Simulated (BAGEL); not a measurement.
# doublet CH2BCl2F+ at 3 levels

Wanted: a comparison of 3 runs (UHF/STO-3G, UHF/3-21G, ROHF/6-31G*) of doublet CH2BCl2F+. 

The calculation is run with BAGEL 1.2.2.

### Step 1. Starting point

CH2BCl2F+ has 7 atoms, charge +1, and is taken as a doublet. As SMILES of the parent species, `FB(Cl)CCl`. The coordinates come from a PBE0-D4/def2-TZVP relaxation. This is one conformer, not always the lowest. That shape belongs to the parent species and isn't relaxed for this state.

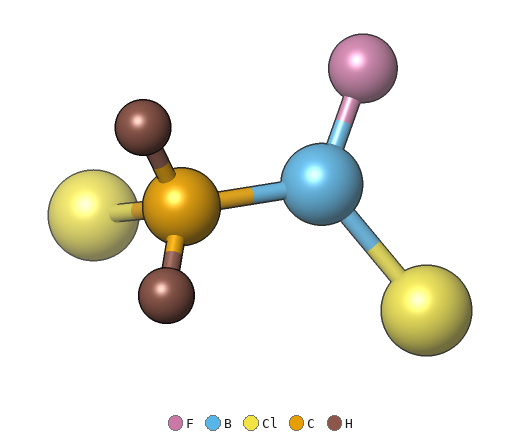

Viewed from a chosen angle; fluorine pink, boron blue, chlorine yellow, carbon amber, hydrogen brown.

### Step 2. The energy at UHF/STO-3G (density fitting with qzvpp-jkfit) (run 1)

Input file job.json:

```json
{ "bagel" : [

{
  "title" : "molecule",
  "basis" : "sto-3g",
  "df_basis" : "qzvpp-jkfit",
  "angstrom" : "true",
  "geometry" : [
    { "atom" : "F", "xyz" : [       1.449400,      -0.768200,       1.018700 ] },
    { "atom" : "B", "xyz" : [       0.354900,      -0.746900,       0.290100 ] },
    { "atom" : "Cl", "xyz" : [      -0.248500,      -2.263700,      -0.333500 ] },
    { "atom" : "C", "xyz" : [      -0.356700,       0.616100,      -0.021200 ] },
    { "atom" : "Cl", "xyz" : [       0.484700,       1.203800,      -1.493400 ] },
    { "atom" : "H", "xyz" : [      -0.209600,       1.364300,       0.756900 ] },
    { "atom" : "H", "xyz" : [      -1.413000,       0.526600,      -0.263300 ] }
  ]
},

{ "title" : "uhf", "charge" : 1, "nopen" : 1 },

{ "title" : "print", "file" : "orbitals.molden", "orbitals" : "true" }

]}
```

Run with:

```
$ BAGEL_NUM_THREADS=1 BAGEL job.json > job.out
```

What it wrote:

```text
* using 1 threads per process

  ===============================================================
  ===============================================================

  *** Geometry ***

  { "atom" : "F", "xyz" : [      2.738969,     -1.451688,      1.925064 ] },
  { "atom" : "B", "xyz" : [      0.670664,     -1.411436,      0.548210 ] },
  { "atom" : "Cl", "xyz" : [     -0.469597,     -4.277773,     -0.630224 ] },
  { "atom" : "C", "xyz" : [     -0.674065,      1.164260,     -0.040062 ] },
  { "atom" : "Cl", "xyz" : [      0.915950,      2.274852,     -2.822117 ] },
  { "atom" : "H", "xyz" : [     -0.396087,      2.578153,      1.430334 ] },
  { "atom" : "H", "xyz" : [     -2.670183,      0.995130,     -0.497565 ] },

  Number of auxiliary basis functions:      519

  Since a DF basis is specified, we compute 2- and 3-index integrals:
    o Being stored without compression. Storage requirement is 0.005 GB

  Number of basis functions:       35
  Number of electrons      :       56

    * METHOD: MOLECULE                             0.20

  *** Open-shell HF ***

  === Nuclear Repulsion ===
   251.6994981138

      * DIIS with orbital gradients will be used.

  === UHF iteration (sto-3g) ===
      0      -1069.62201051          0.04689212           0.05
      1      -1069.81054508          0.02812083           0.05
      2      -1069.86319806          0.01357024           0.05
      3      -1069.88196480          0.00251495           0.05
      4      -1069.88632400          0.00215927           0.05
      5      -1069.89307986          0.00135205           0.05
      6      -1069.89605156          0.00068762           0.05
      7      -1069.89635204          0.00081422           0.05
      8      -1069.89688837          0.00040706           0.05
      9      -1069.89711737          0.00030039           0.05
[... 19 lines of this table left out ...]
     29      -1069.89722291          0.00000004           0.05
     30      -1069.89722291          0.00000003           0.06
     31      -1069.89722291          0.00000002           0.08
     32      -1069.89722291          0.00000001           0.06
    * SCF iteration converged.

    * S^2 (UHF) is 0.7529

    * Permanent dipole moment:
           (    0.398991,    -2.553440,     0.225359) a.u.

    * METHOD: UHF                                  1.83

    * METHOD: PRINT                                0.00

  ===============================================================
```

It took 2.2 s on 1 thread of INTEL XEON PLATINUM 8581C at 2.10GHz (Emerald Rapids), shared host; peak memory 0.08 GiB.

### Step 3. The energy at UHF/3-21G (density fitting with qzvpp-jkfit) (run 2)

Input file calc.json:

```json
{ "bagel" : [

{
  "title" : "molecule",
  "basis" : "3-21g",
  "df_basis" : "qzvpp-jkfit",
  "angstrom" : true,
  "geometry" : [
    { "atom" : "F", "xyz" : [       1.449400,      -0.768200,       1.018700 ] },
    { "atom" : "B", "xyz" : [       0.354900,      -0.746900,       0.290100 ] },
    { "atom" : "Cl", "xyz" : [      -0.248500,      -2.263700,      -0.333500 ] },
    { "atom" : "C", "xyz" : [      -0.356700,       0.616100,      -0.021200 ] },
    { "atom" : "Cl", "xyz" : [       0.484700,       1.203800,      -1.493400 ] },
    { "atom" : "H", "xyz" : [      -0.209600,       1.364300,       0.756900 ] },
    { "atom" : "H", "xyz" : [      -1.413000,       0.526600,      -0.263300 ] }
  ]
},

{
  "title" : "uhf",
  "charge" : 1,
  "nopen" : 1
},

{
  "title" : "print",
  "file" : "orbitals.molden",
  "orbitals" : true
}

]}
```

Run with:

```
$ BAGEL_NUM_THREADS=1 BAGEL calc.json > calc.out
```

What it wrote:

```text
* using 1 threads per process

  ===============================================================
  ===============================================================

  *** Geometry ***

  { "atom" : "F", "xyz" : [      2.738969,     -1.451688,      1.925064 ] },
  { "atom" : "B", "xyz" : [      0.670664,     -1.411436,      0.548210 ] },
  { "atom" : "Cl", "xyz" : [     -0.469597,     -4.277773,     -0.630224 ] },
  { "atom" : "C", "xyz" : [     -0.674065,      1.164260,     -0.040062 ] },
  { "atom" : "Cl", "xyz" : [      0.915950,      2.274852,     -2.822117 ] },
  { "atom" : "H", "xyz" : [     -0.396087,      2.578153,      1.430334 ] },
  { "atom" : "H", "xyz" : [     -2.670183,      0.995130,     -0.497565 ] },

  Number of auxiliary basis functions:      519

  Since a DF basis is specified, we compute 2- and 3-index integrals:
    o Being stored without compression. Storage requirement is 0.013 GB

  Number of basis functions:       57
  Number of electrons      :       56

    * METHOD: MOLECULE                             0.20

  *** Open-shell HF ***

  === Nuclear Repulsion ===
   251.6994981138

      * DIIS with orbital gradients will be used.

  === UHF iteration (3-21g) ===
      0      -1076.37637932          0.04229007           0.10
      1      -1076.49221191          0.02984204           0.09
      2      -1076.52744821          0.01878875           0.09
      3      -1076.55077411          0.00279464           0.08
      4      -1076.55572698          0.00222941           0.09
      5      -1076.56139322          0.00127608           0.10
      6      -1076.56330973          0.00049688           0.09
      7      -1076.56337073          0.00045480           0.09
      8      -1076.56349076          0.00025692           0.09
      9      -1076.56356894          0.00021188           0.09
[... 25 lines of this table left out ...]
     35      -1076.56361864          0.00000002           0.09
     36      -1076.56361864          0.00000002           0.09
     37      -1076.56361864          0.00000001           0.09
     38      -1076.56361864          0.00000001           0.09
    * SCF iteration converged.

    * S^2 (UHF) is 0.7547

    * Permanent dipole moment:
           (    0.706597,    -2.633030,     0.562166) a.u.

    * METHOD: UHF                                  3.59

    * METHOD: PRINT                                0.01

  ===============================================================
```

Run time: 4.2 s. Hardware: 1 thread of INTEL XEON PLATINUM 8581C at 2.10GHz (Emerald Rapids), shared host; peak memory 0.1 GiB.

### Step 4. The energy at ROHF/6-31G(d) (density fitting with qzvpp-jkfit, spherical functions) (run 3)

Input file calc.json:

```json
{ "bagel" : [

{
  "title" : "molecule",
  "basis" : "6-31gs.json",
  "df_basis" : "qzvpp-jkfit",
  "angstrom" : "true",
  "geometry" : [
    { "atom" : "F", "xyz" : [    1.449400,   -0.768200,    1.018700 ] },
    { "atom" : "B", "xyz" : [    0.354900,   -0.746900,    0.290100 ] },
    { "atom" : "Cl", "xyz" : [   -0.248500,   -2.263700,   -0.333500 ] },
    { "atom" : "C", "xyz" : [   -0.356700,    0.616100,   -0.021200 ] },
    { "atom" : "Cl", "xyz" : [    0.484700,    1.203800,   -1.493400 ] },
    { "atom" : "H", "xyz" : [   -0.209600,    1.364300,    0.756900 ] },
    { "atom" : "H", "xyz" : [   -1.413000,    0.526600,   -0.263300 ] }
  ]
},
{
  "title" : "rohf",
  "charge" : 1,
  "nopen" : 1
},
{
  "title" : "print",
  "file" : "orbitals.molden",
  "orbitals" : "true"
}

]}
```

The basis set 6-31G* is read from a file made from the Basis Set Exchange's data (not shown).

Run with:

```
$ BAGEL_NUM_THREADS=1 BAGEL calc.json > calc.out
```

What it wrote:

```text
* using 1 threads per process

  ===============================================================
  ===============================================================

  *** Geometry ***

  { "atom" : "F", "xyz" : [      2.738969,     -1.451688,      1.925064 ] },
  { "atom" : "B", "xyz" : [      0.670664,     -1.411436,      0.548210 ] },
  { "atom" : "Cl", "xyz" : [     -0.469597,     -4.277773,     -0.630224 ] },
  { "atom" : "C", "xyz" : [     -0.674065,      1.164260,     -0.040062 ] },
  { "atom" : "Cl", "xyz" : [      0.915950,      2.274852,     -2.822117 ] },
  { "atom" : "H", "xyz" : [     -0.396087,      2.578153,      1.430334 ] },
  { "atom" : "H", "xyz" : [     -2.670183,      0.995130,     -0.497565 ] },

  Number of auxiliary basis functions:      519

  Since a DF basis is specified, we compute 2- and 3-index integrals:
    o Being stored without compression. Storage requirement is 0.028 GB

  Number of basis functions:       82
  Number of electrons      :       56

    * METHOD: MOLECULE                             0.29

  *** Open-shell HF ***

  === Nuclear Repulsion ===
   251.6994981138

      * DIIS with orbital gradients will be used.

  === ROHF iteration (6-31gs.json) ===
      0      -1081.64780707          0.03362173           0.15
      1      -1081.75192665          0.02310623           0.14
      2      -1081.78786847          0.01496904           0.15
      3      -1081.81504196          0.00215722           0.14
      4      -1081.81975252          0.00162180           0.14
      5      -1081.82414159          0.00125373           0.14
      6      -1081.82673930          0.00069521           0.14
      7      -1081.82745307          0.00022705           0.14
      8      -1081.82743617          0.00013286           0.14
      9      -1081.82748738          0.00009149           0.14
[... 23 lines of this table left out ...]
     33      -1081.82754265          0.00000003           0.13
     34      -1081.82754265          0.00000002           0.13
     35      -1081.82754265          0.00000001           0.14
     36      -1081.82754265          0.00000001           0.14
    * SCF iteration converged.

    * S^2 (ROHF) is 0.7500

    * Permanent dipole moment:
           (    0.648201,    -2.452890,     0.672497) a.u.

    * METHOD: ROHF                                 5.45

    * METHOD: PRINT                                0.01

  ===============================================================
```

Wall time 6 s (1 thread of INTEL XEON PLATINUM 8581C at 2.10GHz (Emerald Rapids), shared host); peak memory 0.13 GiB.

### Step 5. The series

```tsv
run	level	energy (Eh)	⟨S²⟩	wall time
1	UHF/STO-3G (density fitting with qzvpp-jkfit)	-1069.897223	0.753	2.2 s
2	UHF/3-21G (density fitting with qzvpp-jkfit)	-1076.563619	0.755	4.2 s
3	ROHF/6-31G* (density fitting with qzvpp-jkfit, spherical functions)	-1081.827543	0.750	6 s
```

### Step 6. Summary of results

| quantity | value |
| --- | --- |
| run 3: total energy | -1081.82754 Eh |
| run 3: ⟨S²⟩ | 0.750 |

**Reading.** In run 1 the basis is minimal, so the values are rough. All runs together took 12 s, the longest 6 s.
